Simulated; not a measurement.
Run report: BNH6SO, nudged elastic band (part 2 of 2)

BNH6SO; RKS B3LYP-D4/6-31G*. It belongs to a series of runs on one base structure; here: band between the two ends.

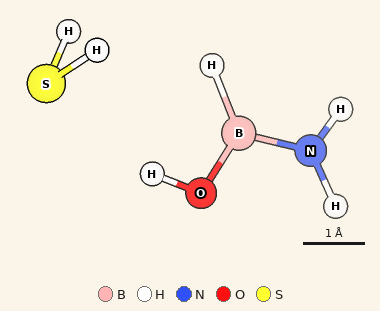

Figure 1. The starting structure (ball-and-stick view, seen at a tilt).

## The last band as extended XYZ, continued
```
10
Properties=species:S:1:pos:R:3:forces:R:3 image=7 energy=-15147.54275
B     0.0496    0.4104   -0.0370    0.0632   1.1003  -0.5053
H    -0.0272   -0.4808    1.4210    0.0206  -0.1847   0.6946
N     1.3684   -0.0489   -0.4383   -0.0510   0.0901  -0.0091
H     1.5138   -1.0447   -0.5915   -0.3343   0.0451  -0.0687
H     1.6173    0.4404   -1.2944    0.3058   0.0707   0.0618
O    -1.1181   -0.0423   -0.6039    0.0773  -0.1614   0.2301
H    -1.9331    0.3101   -0.2167    0.0339   0.1436  -0.0454
S     0.0215    2.1975    0.8218    0.0076   0.1345  -0.8138
H     1.3295    2.1933    1.1687   -0.1206  -0.0422  -0.0558
H    -0.0384    0.2834    1.5870   -0.0025  -1.1960   0.5118
10
Properties=species:S:1:pos:R:3:forces:R:3 image=8 energy=-15148.56584
B    -0.0139    0.5092   -0.1902   -0.0649   0.2590  -0.3401
H     0.2989   -0.5629    1.7350    0.0758  -0.2383   0.4475
N     1.2805    0.0714   -0.6205   -0.0928   0.0404  -0.1093
H     1.4341   -0.9198   -0.7748   -0.2935  -0.0072  -0.1624
H     1.6330    0.6052   -1.4034    0.4182   0.1578   0.1025
O    -1.1221   -0.2723   -0.3565    0.0160  -0.0338   0.0414
H    -1.9131    0.0397    0.1058    0.0287   0.0698   0.0352
S    -0.1700    2.2284    0.5570   -0.0802   0.0832  -0.3905
H     1.1348    2.3583    0.8878   -0.1076  -0.0221  -0.0893
H     0.2211    0.1612    1.8764    0.1002  -0.3088   0.4650
10
Properties=species:S:1:pos:R:3:forces:R:3 image=9 energy=-15148.82718
B    -0.1619    0.5951   -0.1886   -0.0617   0.1210  -0.0217
H     0.6688   -0.4676    2.0248    0.0930  -0.0534   0.1949
N     1.0122    0.0808   -0.7934   -0.1956  -0.0205  -0.1011
H     1.2592   -0.8961   -0.8714   -0.2196  -0.0401  -0.0798
H     1.6088    0.6813   -1.3422    0.1346   0.0465   0.1680
O    -1.3186   -0.0416    0.1488   -0.2640   0.3999   0.2854
H    -1.5226   -0.9299   -0.1299    0.2922  -0.6131  -0.4286
S    -0.2777    2.3777    0.3274    0.0710   0.1562  -0.1084
H     1.0418    2.5797    0.5078    0.0914   0.0664  -0.1183
H     0.4733    0.2390    2.1332    0.0587  -0.0629   0.2096
10
Properties=species:S:1:pos:R:3:forces:R:3 image=10 energy=-15149.13064
B    -0.3643    0.5241   -0.2862   -0.0214  -0.0066   0.0038
H     1.4723   -0.0672    3.0224   -0.0030   0.0081  -0.0075
N     0.7792    0.0685   -0.9800    0.0001  -0.0088  -0.0006
H     0.8557   -0.8599   -1.3733    0.0035   0.0167   0.0050
H     1.6081    0.6264   -1.1166   -0.0033  -0.0080  -0.0006
O    -1.4907   -0.2319   -0.0779    0.0147   0.0059  -0.0050
H    -1.4251   -1.1246   -0.4443    0.0014   0.0092   0.0012
S    -0.4726    2.2259    0.4369    0.0044  -0.0111  -0.0073
H     0.7426    2.6574    0.0377   -0.0017   0.0012   0.0042
H     1.0781    0.3999    2.5980    0.0054  -0.0063   0.0069
```

This output came from the following input.

## Input
```yaml
crystal:
  periodic: [false, false, false]
  atoms:
    - { symbol: B, position_ang: [0.622945, -0.111942, -0.397376] }
    - { symbol: H, position_ang: [1.227726, 0.128867, 0.618917] }
    - { symbol: "N", position_ang: [1.068205, -1.162875, -1.220348] }
    - { symbol: H, position_ang: [1.882114, -1.718305, -1.009171] }
    - { symbol: H, position_ang: [0.60906, -1.404746, -2.088312] }
    - { symbol: O, position_ang: [-0.48379, 0.606094, -0.765562] }
    - { symbol: H, position_ang: [-0.69325, 1.300855, -0.119664] }
    - { symbol: S, position_ang: [-0.73727, 2.668719, 1.958577] }
    - { symbol: H, position_ang: [-1.244797, 1.663025, 2.702964] }
    - { symbol: H, position_ang: [0.532257, 2.248808, 2.136575] }
basis:
  gaussian: { orbitals: "6-31G*" }
hamiltonian:
  xc: b3lyp
  dispersion: d4
neb:
  order_check: false
  images: 9
  f_tol: 0.05
  max_iterations: 25
  spring: { min: 2.0, max: 10.0 }
  final_atoms:
    - { symbol: B, position_ang: [-0.36425718, 0.52412855, -0.28624628] }
    - { symbol: H, position_ang: [1.47232394, -0.06720817, 3.02238926] }
    - { symbol: "N", position_ang: [0.77915058, 0.06847616, -0.98003331] }
    - { symbol: H, position_ang: [0.85566312, -0.85990742, -1.37330259] }
    - { symbol: H, position_ang: [1.60805701, 0.62639062, -1.11655477] }
    - { symbol: O, position_ang: [-1.4907067, -0.2319107, -0.07791869] }
    - { symbol: H, position_ang: [-1.42506696, -1.12464348, -0.44431277] }
    - { symbol: S, position_ang: [-0.47264183, 2.2258727, 0.4368622] }
    - { symbol: H, position_ang: [0.74258987, 2.65738061, 0.03772361] }
    - { symbol: H, position_ang: [1.07808815, 0.39992112, 2.59799334] }
  initial_path:
    images:
      - { positions_ang: [[0.622945, -0.111942, -0.397376], [1.227726, 0.128867, 0.618917], [1.068205, -1.162875, -1.220348], [1.882114, -1.718305, -1.009171], [0.60906, -1.404746, -2.088312], [-0.48379, 0.606094, -0.765562], [-0.69325, 1.300855, -0.119664], [-0.73727, 2.668719, 1.958577], [-1.244797, 1.663025, 2.702964], [0.532257, 2.248808, 2.136575]] }
      - { positions_ang: [[0.47646282, -0.05483663, -0.33685218], [0.89642693, 0.12764663, 0.77731758], [1.10093445, -1.00960839, -1.10072203], [1.76596735, -1.65810512, -0.98723007], [0.9031775, -1.07693464, -1.8117853], [-0.59449573, 0.63262795, -0.81115328], [-0.93288997, 1.08065306, -0.29164872], [-0.44526738, 2.52823897, 1.73657718], [-0.80406444, 1.6731622, 2.60339804], [0.41694847, 1.97565598, 2.03869878]] }
      - { positions_ang: [[0.32998064, 0.00226873, -0.27632836], [0.56512787, 0.12642626, 0.93571817], [1.1336639, -0.85634177, -0.98109606], [1.6498207, -1.59790524, -0.96528914], [1.197295, -0.74912327, -1.53525861], [-0.70520147, 0.65916189, -0.85674456], [-1.17252994, 0.86045112, -0.46363343], [-0.15326475, 2.38775893, 1.51457737], [-0.36333189, 1.6832994, 2.50383207], [0.30163993, 1.70250396, 1.94082256]] }
      - { positions_ang: [[0.18349846, 0.0593741, -0.21580454], [0.2338288, 0.12520589, 1.09411875], [1.16639336, -0.70307516, -0.86147009], [1.53367405, -1.53770535, -0.94334822], [1.4914125, -0.42131191, -1.25873191], [-0.8159072, 0.68569584, -0.90233585], [-1.41216991, 0.64024918, -0.63561815], [0.13873787, 2.2472789, 1.29257755], [0.07740067, 1.69343659, 2.40426611], [0.1863314, 1.42935193, 1.84294635]] }
      - { positions_ang: [[0.03701628, 0.11647946, -0.15528072], [-0.09747026, 0.12398552, 1.25251933], [1.19912281, -0.54980855, -0.74184412], [1.4175274, -1.47750547, -0.92140729], [1.78553001, -0.09350054, -0.98220521], [-0.92661294, 0.71222979, -0.94792713], [-1.65180988, 0.42004724, -0.80760287], [0.43074049, 2.10679886, 1.07057773], [0.51813323, 1.70357379, 2.30470015], [0.07102287, 1.15619991, 1.74507013]] }
      - { positions_ang: [[-0.10946589, 0.17358483, -0.0947569], [-0.42876933, 0.12276514, 1.41091991], [1.23185226, -0.39654194, -0.62221815], [1.30138074, -1.41730559, -0.89946636], [2.07964751, 0.23431082, -0.70567851], [-1.03731867, 0.73876373, -0.99351841], [-1.89144985, 0.1998453, -0.97958759], [0.72274311, 1.96631883, 0.84857791], [0.95886578, 1.71371099, 2.20513418], [-0.04428567, 0.88304789, 1.64719391]] }
      - { positions_ang: [[-0.16042415, 0.24369357, -0.13305478], [-0.04855067, 0.08477048, 1.73321378], [1.14131193, -0.30353832, -0.69378118], [1.21223722, -1.30582595, -0.99423361], [1.98532941, 0.31272678, -0.78785376], [-1.12799628, 0.54462885, -0.81039846], [-1.79817328, -0.06505246, -0.87253262], [0.48366613, 2.0182296, 0.76623477], [0.9156106, 1.90244491, 1.77165207], [0.1801891, 0.78642254, 1.8373538]] }
      - { positions_ang: [[-0.21138241, 0.31380232, -0.17135265], [0.33166798, 0.04677582, 2.05550765], [1.05077159, -0.2105347, -0.76534422], [1.12309369, -1.19434632, -1.08900085], [1.89101131, 0.39114274, -0.87002901], [-1.21867388, 0.35049396, -0.62727852], [-1.7048967, -0.32995021, -0.76547766], [0.24458914, 2.07014038, 0.68389163], [0.87235542, 2.09117884, 1.33816995], [0.40466386, 0.68979718, 2.02751368]] }
      - { positions_ang: [[-0.26234067, 0.38391106, -0.20965053], [0.71188663, 0.00878116, 2.37780152], [0.96023125, -0.11753108, -0.83690725], [1.03395017, -1.08286669, -1.1837681], [1.79669321, 0.4695587, -0.95220427], [-1.30935149, 0.15635907, -0.44415858], [-1.61162012, -0.59484797, -0.6584227], [0.00551215, 2.12205115, 0.60154849], [0.82910023, 2.27991276, 0.90468784], [0.62913862, 0.59317183, 2.21767357]] }
      - { positions_ang: [[-0.31329892, 0.45401981, -0.2479484], [1.09210529, -0.02921351, 2.70009539], [0.86969091, -0.02452746, -0.90847028], [0.94480664, -0.97138705, -1.27853535], [1.70237511, 0.54797466, -1.03437952], [-1.40002909, -0.03777582, -0.26103863], [-1.51834354, -0.85974573, -0.55136773], [-0.23356484, 2.17396193, 0.51920535], [0.78584505, 2.46864668, 0.47120573], [0.85361339, 0.49654647, 2.40783346]] }
      - { positions_ang: [[-0.36425718, 0.52412855, -0.28624628], [1.47232394, -0.06720817, 3.02238926], [0.77915058, 0.06847616, -0.98003331], [0.85566312, -0.85990742, -1.37330259], [1.60805701, 0.62639062, -1.11655477], [-1.4907067, -0.2319107, -0.07791869], [-1.42506696, -1.12464348, -0.44431277], [-0.47264183, 2.2258727, 0.4368622], [0.74258987, 2.65738061, 0.03772361], [1.07808815, 0.39992112, 2.59799334]] }
```

Command:
```bash
dft run input.yaml --threads 1 --pin off --max-ram 2048MiB --backend cpu --events-out ev --progress --plain --runs-dir out
```

## Key numbers

- outcome: converged
- highest image above the start: 2.164 eV
- highest image above the end: 2.298 eV
- hardware: 1 thread of Arm Neoverse V2, 24 GiB of memory available, shared host
- wall time: 9.4 min
- peak memory: 0.17 GiB

Whether the highest image is a saddle point, and of what order, was not checked.
